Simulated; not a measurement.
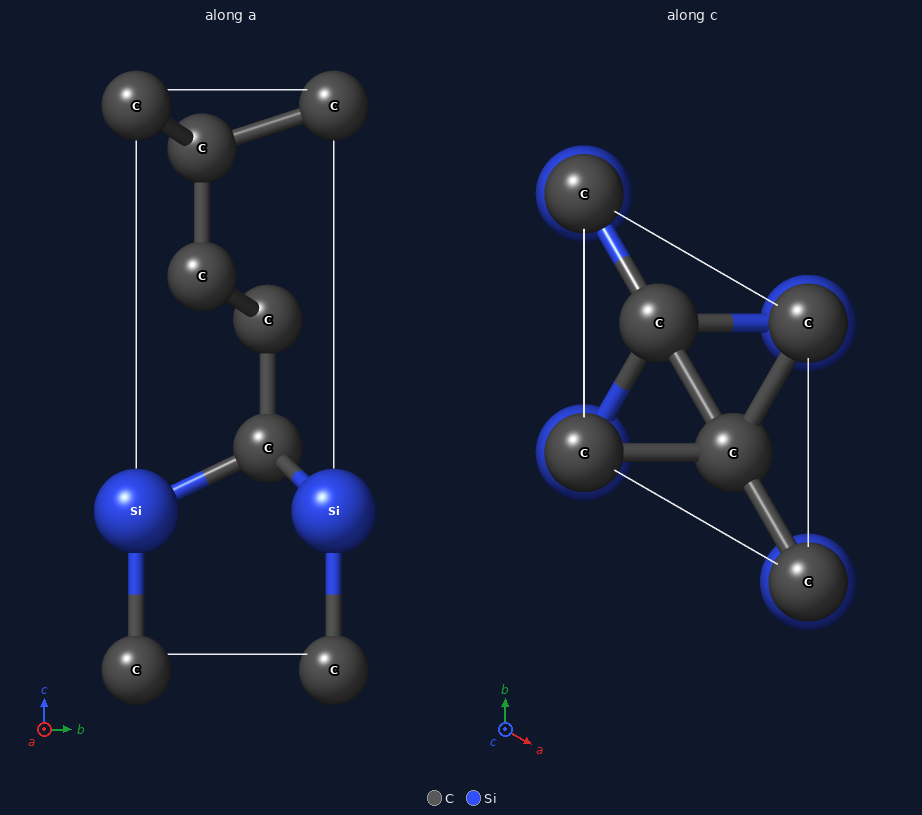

Drawn in the ball-and-stick manner and seen along the a axis and along the c axis. The lines enclose the conventional unit cell; boundary atoms appear with their images.

SiC₅, space group P3m1 (No. 156), a = 2.72 Å, b = 2.72 Å, c = 6.75 Å, α = 90.00°, β = 90.00°, γ = 120.00°.

Computational set-up: difference of finished runs, DFT, HSE06, plane waves, PAW, plane waves up to 420 eV.

Metal or not?

Answer. A semiconductor at this level, with a gap of 2.32 eV.

Origin of the cell: a structure type filled with these elements by a generator (whether the compound takes this form wasn't checked). Earlier steps of the study, as a rule a relaxation of our own, may have changed the cell and positions, so they can lie some per cent off the listed ones. A calculation with the program used it as input.
